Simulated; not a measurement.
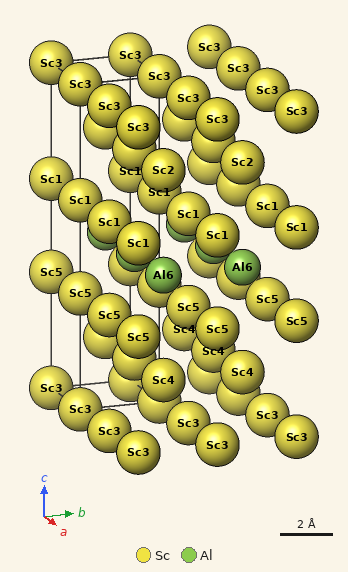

This is the input geometry for a relaxation of a crystal of Sc5Al (a generated structure, set up in P4/mmm). A spheres-only model of the cell of the calculation, repeated 3 × 2 × 1 with one cell outlined, seen slightly off an axis.

The calculation used an electronic-structure code, DFT PBE, scalar-relativistic, plane waves, PAW.

The input:
```yaml
crystal:
  lattice:
    - [3.25181, 0.0, 0.0]
    - [0.0, 3.25181, 0.0]
    - [0.0, 0.0, 13.0465348]
  atoms:
    - { symbol: Sc, position: [0.0, 0.0, 0.643403] }
    - { symbol: Sc, position: [0.5, 0.5, 0.822378] }
    - { symbol: Sc, position: [0.0, 0.0, 0.0] }
    - { symbol: Sc, position: [0.5, 0.5, 0.177622] }
    - { symbol: Sc, position: [0.0, 0.0, 0.356597] }
    - { symbol: Al, position: [0.5, 0.5, 0.5] }
basis:
  ecutwfc: 420
kpoints:
  mp_grid: { grid: [12, 12, 4] }
hamiltonian:
  xc: pbe
scf:
  occupations: { method: fermi_dirac, width: 0.15 }
output:
  forces: true
  stress: true
  eigenvalues: true
relax:
  adjacent_minimum: "off"
  f_tol: 0.001
  max_steps: 60
  cell: { stress_tol: 0.01 }
```

Command:
```bash
dft run input.yaml --threads 4 --pin off --max-ram 8192MiB --backend cpu --events-out ev --progress --plain --runs-dir out
```

Question: Where does the relaxation end?

Answer: Over 4 accepted moves (5 points after the start) the energy falls by 0.3 meV per atom. Largest force component: 0.036 eV/Å at the start, under 0.0001 eV/Å at the end. Pressure: 0.39 GPa at the start and 0.00 GPa at the end. At 1 point the geometry stayed and the basis and grid were re-selected for the new cell (energy shift of less than 0.05 meV per atom at most each time). The largest moves relative to the cell, 0.012 Å, are those of Sc2 and Sc4. Sc2 goes along −c. Al stays in place. The drawn cell changes as follows: a = b 3.252 → 3.255 Å (+0.1 %), c 13.047 → 13.115 Å (+0.5 %); the volume changes by +0.7 %. Near-neighbour distances that change, for instance: Sc2–Sc3 3.265 → 3.283 Å, Sc1–Sc2 3.277 → 3.282 Å, Sc1–Al6 2.964 → 2.969 Å. The space group stays P4/mmm (No. 123).

Final geometry:

```
CELL_PARAMETERS angstrom
3.25467 0.00000 0.00000
0.00000 3.25467 0.00000
0.00000 0.00000 13.11469
ATOMIC_POSITIONS crystal
Sc 0.00000 0.00000 0.64304
Sc 0.50000 0.50000 0.82147
Sc 0.00000 0.00000 0.00000
Sc 0.50000 0.50000 0.17853
Sc 0.00000 0.00000 0.35696
Al 0.50000 0.50000 0.50000
```

The PBE cell relaxation behind this (6 atoms in its input) took 38 s (wall time) on 4 threads of Arm Neoverse V2, with a peak memory of 0.69 GiB. The host was shared, so the time is rough. The program was a development build.
